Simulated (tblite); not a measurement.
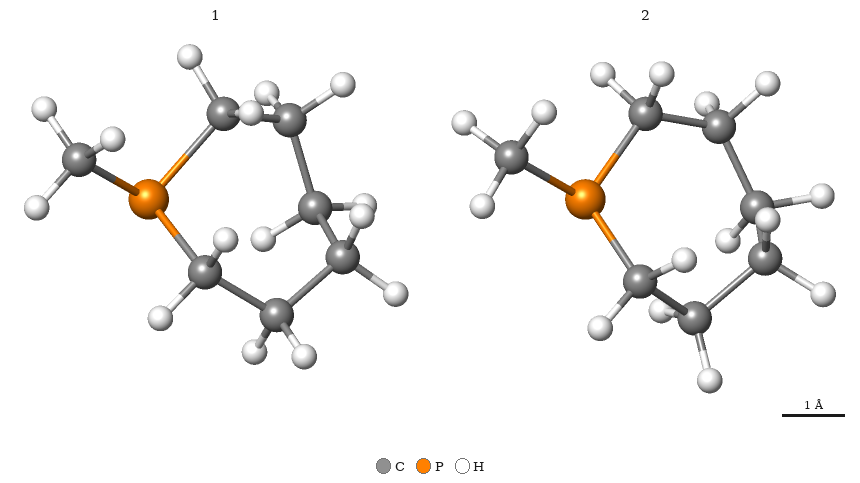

Two geometries of C$_{7}$H$_{15}$P, drawn at one scale. One is the start of a relaxation, the other its converged end. A ball-and-stick model, seen at a tilt.

Computed with GFN2-xTB geometry optimisation, gas phase (tblite). 

Question: Which of the two is the end point?

Answer: Structure 1 is the relaxed one. The atom that moves furthest after the best rigid fit is an H atom (0.97 Å). Largest moves by element: H 0.97 Å, C 0.38 Å, P 0.36 Å. Some distances before and after: C–C 1.464 → 1.527 Å, C–P 1.806 → 1.865 Å, C–H 1.129 → 1.094 Å, C–C 1.499 → 1.533 Å. Bond angles that change, for instance: C–P–C 116.8° → 97.8°, C–C–C 102.0° → 114.2°, P–C–C 103.6° → 114.7°. Groups turn about C–C by about 40°, C–P by about 30°, C–C by about 25°. The energy falls by 165.0 kJ/mol in 94 geometry steps.
